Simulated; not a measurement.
# The crystal structure of Al₃GaO₆

Al₃GaO₆ in the trigonal space group R3, with a = 4.784 Å and c = 12.991 Å. Cell and atoms were relaxed with LDA.

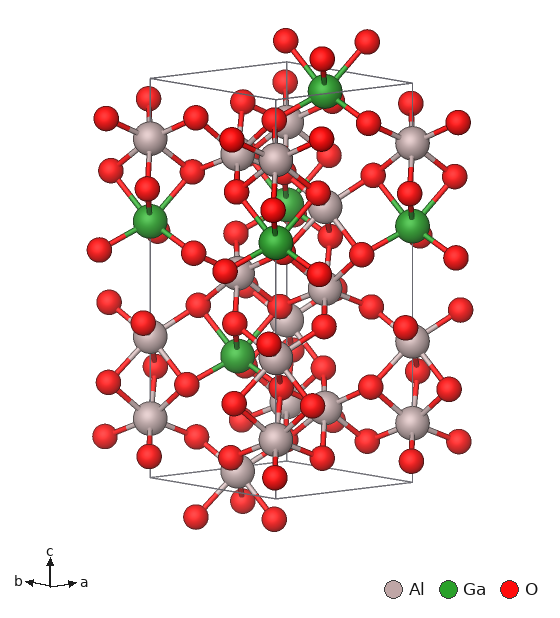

The frame is the conventional cell. Atoms beyond the cell are drawn where they complete the neighbours of those inside.

**How many O atoms surround each Ga, and how far away?** Six O, three at 1.89 Å and three at 2.07 Å.

**And seen from O: to which atoms is it bound?** To three Al and one Ga.

This arrangement was built for the calculation; it isn't taken from a measured crystal.

Cost of the run (cell relaxation, LDA, Al3GaO6, 10 atoms, k-mesh 6×6×6, cutoff 420 eV): 9.2 s of wall time on 8 threads of Arm Neoverse N1, shared host.
